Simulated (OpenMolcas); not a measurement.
# triplet H3S+: a chain of runs

Aim: the energy (UHF/STO-3G), then the energy (CASSCF(2,2)/STO-3G), then a single-point energy (CASPT2(2,2)/STO-3G), then a single-point energy (SC-NEVPT2(2,2)/STO-3G), then the energy (MRCI(2,2)/STO-3G) of triplet H3S+. 

Program for the calculation: OpenMolcas 26.06.

1 further run of the same task is left out (set aside as unsound or not needed).

## 1. The structure to begin with

H3S+: 4 atoms, total charge +1, spin state triplet. As SMILES of the parent species, `[SH3+]`. The shape is that of a GFN2-xTB optimisation. That shape belongs to the parent species and isn't relaxed for this state.

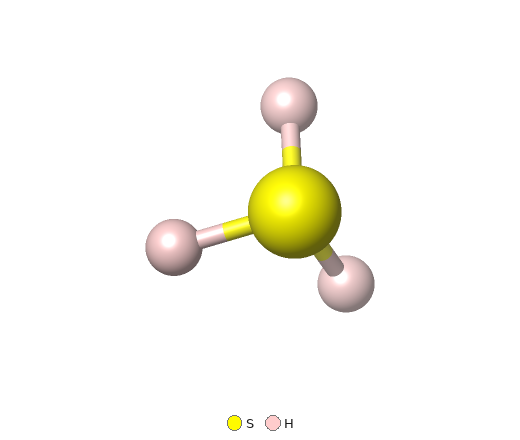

The structure, seen from a chosen angle (sulfur yellow, hydrogen pink).

## 2. A single-point energy at UHF/STO-3G (run 1)

Input file step1.inp:

```
&GATEWAY
 BasLib = $CurrDir
 BasisSet
 S.STO-3G....
 S1 0.301620 -0.100910 -0.445950 angstrom
 End of Basis
 BasisSet
 H.STO-3G....
 H2 0.848020 0.280920 0.734350 angstrom
 H3 -0.494150 -1.037930 0.125030 angstrom
 H4 -0.655500 0.857920 -0.413440 angstrom
 End of Basis

&SEWARD

&SCF
 UHF
 Charge = 1
 Spin = 3
 Scramble = 0.25
 PrOrbitals = 1 1
```

The basis set STO-3G is read from a file made from the Basis Set Exchange's data (not shown).

Run with:

```console
$ export MOLCAS_MEM=1860
$ pymolcas step1.inp > step1.log
```

What it wrote:

```text
--- Start Module: gateway ---
[...]
--- Stop Module: gateway /rc=_RC_ALL_IS_WELL_ ---
--- Start Module: seward ---
[...]
      Basis functions           12
--- Stop Module: seward /rc=_RC_ALL_IS_WELL_ ---
--- Start Module: scf ---
[...]
       Convergence after  21 Iterations
[...]
::    Total SCF energy                               -394.2699551191
[...]
      Total spin, S                                     1.0037485583
[...]
      Total electronic charge=   18.000000
      Total            charge=    1.000000
[...]
      Dipole Moment (debye):
      Origin of the operator (angstrom)=    0.2669   -0.0893   -0.3946
                   X=  3.8924E-01               Y=  1.9824E+00               Z=  4.8811E-01           Total=  2.0783E+00
      Center of Charge (angstrom)
[...]
--- Stop Module: scf /rc=_RC_ALL_IS_WELL_ ---
[...]
```

Run time: 1.9 s. Hardware: 1 thread of Arm Neoverse V1, shared host; peak memory 0.37 GiB.

## 3. A single-point energy at CASSCF(2,2)/STO-3G (run 2)

Input file step2.input:

```
* H3S CASSCF
>>> EXPORT MOLCAS_PRINT=2

&GATEWAY
  BASLIB=$CurrDir
  BASISSET
  S.STO-3G....
  S1 0.301620 -0.100910 -0.445950 angstrom
  End of Basis
  BASISSET
  H.STO-3G....
  H2 0.848020 0.280920 0.734350 angstrom
  H3 -0.494150 -1.037930 0.125030 angstrom
  H4 -0.655500 0.857920 -0.413440 angstrom
  End of Basis

&SEWARD

&RASSCF
  FILEORB=$CurrDir/step1.UnaOrb
  SPIN=3
  NACTEL=2 0 0
  INACTIVE=8
  RAS2=2
  ORBLISTING=Nothing
```

The basis set STO-3G is read from a file made from the Basis Set Exchange's data (not shown).

Run with:

```console
$ export MOLCAS_MEM=1860
$ pymolcas step2.input > step2.log
```

What it wrote:

```text
--- Start Module: gateway ---
[...]
--- Stop Module: gateway /rc=_RC_ALL_IS_WELL_ ---
--- Start Module: seward ---
[...]
      Basis functions           12
--- Stop Module: seward /rc=_RC_ALL_IS_WELL_ ---
--- Start Module: rasscf ---
[...]
      Number of active orbitals                  2
[...]
      Spin quantum number                      1.0
[...]
      Active orbitals                            2
[...]
      Number of CSFs                             1
[...]
      Number of root(s) required                 1
[...]
      Convergence after 14 iterations
[...]
      printout of CI-coefficients larger than  0.05 for root  1
      energy=    -394.267468
      conf/sym  11     Coeff  Weight
             1  uu   1.00000 1.00000
      Natural orbitals and occupation numbers for root  1
      sym 1:   1.000000   1.000000
      ************************************************************************************************************************
      *                                                    Final results                                                     *
[...]
::    RASSCF root number  1 Total energy:   -394.26746772
[...]
      Total electronic charge=   18.000000
      Total            charge=    1.000000
[...]
      Dipole Moment (debye):
      Origin of the operator (angstrom)=    0.2669   -0.0893   -0.3946
                   X=  3.5399E-01               Y=  1.9975E+00               Z=  5.4195E-01           Total=  2.0998E+00
      Center of Charge (angstrom)
[...]
--- Stop Module: rasscf /rc=_RC_ALL_IS_WELL_ ---
[...]
```

Run time: 1.8 s. Hardware: 1 thread of Arm Neoverse V1, shared host; peak memory 0.37 GiB.

## 4. The energy at CASPT2(2,2)/STO-3G (run 3)

Input file step3.input:

```
* H3S CASPT2

&GATEWAY
 BasLib=$CurrDir
 BasisSet
 S.STO-3G....
 S1 0.301620 -0.100910 -0.445950 angstrom
 End of Basis
 BasisSet
 H.STO-3G....
 H2 0.848020 0.280920 0.734350 angstrom
 H3 -0.494150 -1.037930 0.125030 angstrom
 H4 -0.655500 0.857920 -0.413440 angstrom
 End of Basis

&SEWARD

&RASSCF
 FileOrb=$CurrDir/step2.RasOrb
 Spin=3
 Nactel=2 0 0
 Inactive=8
 Ras2=2
 OrbListing=Nothing

&CASPT2
 Imaginary=0.1
 Frozen=5
```

The basis set STO-3G is read from a file made from the Basis Set Exchange's data (not shown).

Run with:

```console
$ export MOLCAS_MEM=1860
$ pymolcas step3.input > step3.log
```

What it wrote:

```text
--- Start Module: gateway ---
[...]
--- Stop Module: gateway /rc=_RC_ALL_IS_WELL_ ---
[...]
      Basis functions           12
[...]
--- Start Module: rasscf ---
[...]
      Number of active orbitals                  2
[...]
      Spin quantum number                      1.0
[...]
      Active orbitals                            2
[...]
      Number of CSFs                             1
[...]
      Number of root(s) required                 1
[...]
      Convergence after  4 iterations
[...]
      printout of CI-coefficients larger than  0.05 for root  1
      energy=    -394.267468
      conf/sym  11     Coeff  Weight
             1  uu   1.00000 1.00000
      Natural orbitals and occupation numbers for root  1
      sym 1:   1.000000   1.000000
      ************************************************************************************************************************
      *                                                    Final results                                                     *
[...]
::    RASSCF root number  1 Total energy:   -394.26746772
[...]
      Total electronic charge=   18.000000
      Total            charge=    1.000000
[...]
      Dipole Moment (debye):
      Origin of the operator (angstrom)=    0.2669   -0.0893   -0.3946
                   X=  3.5400E-01               Y=  1.9975E+00               Z=  5.4195E-01           Total=  2.0998E+00
      Center of Charge (angstrom)
[...]
--- Stop Module: rasscf /rc=_RC_ALL_IS_WELL_ ---
--- Start Module: caspt2 ---
[...]
 ###    WARNING: User changed nr of frozen orbitals.                         ###
 ###############################################################################
[...]
      E2 (Variational):          -0.0304696151
      Total energy:            -394.2979373380
[...]
      Reference weight:           0.98342
[...]
::    CASPT2 Root  1     Total energy:   -394.29793734
[...]
--- Stop Module: caspt2 /rc=_RC_ALL_IS_WELL_ ---
[...]
```

It took 1.7 s on 1 thread of Arm Neoverse V1, shared host; peak memory 0.37 GiB.

## 5. A single-point energy at SC-NEVPT2(2,2)/STO-3G (run 4)

Input file step4.inp:

```
>>> EXPORT MOLCAS_PRINT=2

&GATEWAY
  BasLib = $CurrDir
  BasisSet
  S.STO-3G....
  S1 0.301620 -0.100910 -0.445950 angstrom
  End of Basis
  BasisSet
  H.STO-3G....
  H2 0.848020 0.280920 0.734350 angstrom
  H3 -0.494150 -1.037930 0.125030 angstrom
  H4 -0.655500 0.857920 -0.413440 angstrom
  End of Basis

&SEWARD

&RASSCF
  FileOrb = $CurrDir/step2.RasOrb
  Spin = 3
  Nactel = 2 0 0
  Inactive = 8
  Ras2 = 2
  OrbListing = Nothing

&CASPT2
  SC-NEVPT2
  Frozen = 5
```

The basis set STO-3G is read from a file made from the Basis Set Exchange's data (not shown).

Run with:

```console
$ export MOLCAS_MEM=1860
$ pymolcas step4.inp > step4.log
```

What it wrote:

```text
--- Start Module: gateway ---

                                              &GATEWAY

                       available to each process: 1.9 GB of memory, 1 thread

 Basis Set     1 Label: S.STO-3G....
 Basis set is read from library:.
 basistype.tbl is not found

 Basis Set     2 Label: H.STO-3G....
 Basis set is read from library:.
 basistype.tbl is not found

++    Symmetry information:
      ---------------------

                    Character Table for C1

                             E
                    a        1  x, y, xy, Rz, z, xz, Ry, yz, Rx, I
--

++    Basis set information:
      ----------------------

      Basis set label: S.STO-3G.........

      Electronic valence basis set:
      ------------------
      Associated Effective Charge  16.000000 au
      Associated Actual Charge     16.000000 au
      Nuclear Model: Point charge

      Shell  nPrim  nBasis  Cartesian Spherical Contaminant
         s       9       3        X
         p       6       2        X

      Basis set label: H.STO-3G.........

[... 103 lines left out ...]
      Nuclear repulsion energy =   19.54315080
[... 76 lines left out ...]
      Convergence after  4 iterations
[... 10 lines left out ...]
      printout of CI-coefficients larger than  0.05 for root  1
[... 1 line left out ...]
      conf/sym  11     Coeff  Weight
[... 6 lines left out ...]
      *                                                    Final results                                                     *
[... 6 lines left out ...]
      RASSCF energy for state  1                   -394.26746772
[... 12 lines left out ...]
::    RASSCF root number  1 Total energy:   -394.26746772
[... 29 lines left out ...]
      Dipole Moment (debye):
[... 30 lines left out ...]
      Spin density orbitals for root   1 are written to the SPDORB.1 file
[... 56 lines left out ...]
      Imaginary shift                            0.00
[... 11 lines left out ...]
++ NEVPT2 computation for group   1

********************************************************************************
 Multi-State initialization phase begins for group   1
--------------------------------------------------------------------------------
********************************************************************************
 Compute H0 matrices for state    1
--------------------------------------------------------------------------------
--------------------------------------------------------------------------------
 H0 matrices have been computed.

********************************************************************************
  NEVPT2 EQUATION SOLUTION
--------------------------------------------------------------------------------
 ###############################################################################
 ###    Location: AixRd                                                      ###
 ###    File: LUCIEX                                                         ###
 ###    Premature abort while reading buffer from disk                       ###
 ###    End of file reached                                                  ###
 ###############################################################################

--- Stop Module: caspt2 /rc=-6 ---

.########################.
.# Non-zero return code #.
.########################.

    Timing: Wall=1.45 User=1.14 System=0.31
```

Wall time 1.7 s (1 thread of Arm Neoverse V1, shared host); peak memory 0.37 GiB.

The run ended with an error.

## 6. The energy at MRCI(2,2)/STO-3G (run 5)

Input file step5.input:

```
>>> EXPORT MOLCAS_PRINT=2

&gateway
 baslib=$CurrDir
 basisset
 S.STO-3G....
 S1 0.301620 -0.100910 -0.445950 angstrom
 End of Basis
 basisset
 H.STO-3G....
 H2 0.848020 0.280920 0.734350 angstrom
 H3 -0.494150 -1.037930 0.125030 angstrom
 H4 -0.655500 0.857920 -0.413440 angstrom
 End of Basis

&seward

&rasscf
 fileorb=$CurrDir/step2.RasOrb
 spin=3
 nactel=2 0 0
 inactive=8
 ras2=2
 orblisting=Nothing

&motra
 lumorb
 frozen=5

&guga
 electrons=8
 spin=3
 inactive=3
 active=2
 ciall=1

&mrci
 sdci
```

The basis set STO-3G is read from a file made from the Basis Set Exchange's data (not shown).

Run with:

```console
$ export MOLCAS_MEM=1860
$ pymolcas step5.input > step5.log
```

What it wrote:

```text
--- Start Module: gateway ---
[...]
--- Stop Module: gateway /rc=_RC_ALL_IS_WELL_ ---
[...]
      Basis functions           12
[...]
      Number of active orbitals                  2
[...]
      Spin quantum number                      1.0
[...]
      Active orbitals                            2
[...]
      Number of CSFs                             1
[...]
      Number of root(s) required                 1
[...]
      Convergence after  4 iterations
[...]
      printout of CI-coefficients larger than  0.05 for root  1
      energy=    -394.267468
      conf/sym  11     Coeff  Weight
             1  uu   1.00000 1.00000
      Natural orbitals and occupation numbers for root  1
      sym 1:   1.000000   1.000000
      ************************************************************************************************************************
      *                                                    Final results                                                     *
[...]
::    RASSCF root number  1 Total energy:   -394.26746772
[...]
      Dipole Moment (debye):
      Origin of the operator (angstrom)=    0.2669   -0.0893   -0.3946
                   X=  3.5400E-01               Y=  1.9975E+00               Z=  5.4195E-01           Total=  2.0998E+00
      Center of Charge (angstrom)
[...]
      *** WARNING: Default frozen orbitals is overwritten by user input.
      *** Default values:   5
[...]
--- Start Module: guga ---
[...]
--- Stop Module: guga /rc=_RC_ALL_IS_WELL_ ---
--- Start Module: mrci ---
[...]
       (But an ACPF correction will be computed)
       USE THE DEFAULT ACPF G-VALUE GFAC=  0.25000000000000000
[...]
                      CI ENERGY:  -394.31699849
[...]
                ACPF CORRECTION:    -0.00310665
[...]
      Total electronic charge=   18.000000
      Total            charge=    1.000000
[...]
     ACPF CORRECTION:     -0.00310665
[...]
  CI State   1     Total energy:   -394.31699849     QDav:     -0.00423065     QACPF:     -0.00310665
[...]
--- Stop Module: mrci /rc=_RC_ALL_IS_WELL_ ---
[...]
```

Wall time 1.8 s (1 thread of Arm Neoverse V1, shared host); peak memory 0.37 GiB.

## 7. Results

| quantity | value |
| --- | --- |
| run 1, UHF/STO-3G: total energy | -394.26996 Eh |
| run 1, UHF/STO-3G: HOMO energy (highest over α and β) | -9.91 eV |
| run 1, UHF/STO-3G: LUMO energy (lowest over α and β) | -8.45 eV |
| run 1, UHF/STO-3G: ⟨S²⟩ | 2.011 |
| run 2, CASSCF(2,2)/STO-3G: total energy | -394.26747 Eh |
| run 3, CASPT2(2,2)/STO-3G: total energy | -394.29794 Eh |
| run 5, MRCI(2,2)/STO-3G: total energy | -394.31700 Eh |
| run 4, SC-NEVPT2(2,2)/STO-3G | no result (crashed) |

What this shows: Mulliken charges (run 1, UHF/STO-3G) run from -0.06 on H3 to +0.73 on S1; they depend strongly on the basis. Mulliken charges (run 2, CASSCF(2,2)/STO-3G) run from -0.05 on H3 to +0.72 on S1; they depend strongly on the basis. Mulliken charges (run 3, CASPT2(2,2)/STO-3G) of the CASSCF density run from -0.05 on H3 to +0.72 on S1. Mulliken charges (run 5, MRCI(2,2)/STO-3G) of the CASSCF density run from -0.05 on H3 to +0.72 on S1. 1 of the 5 runs did not end normally.
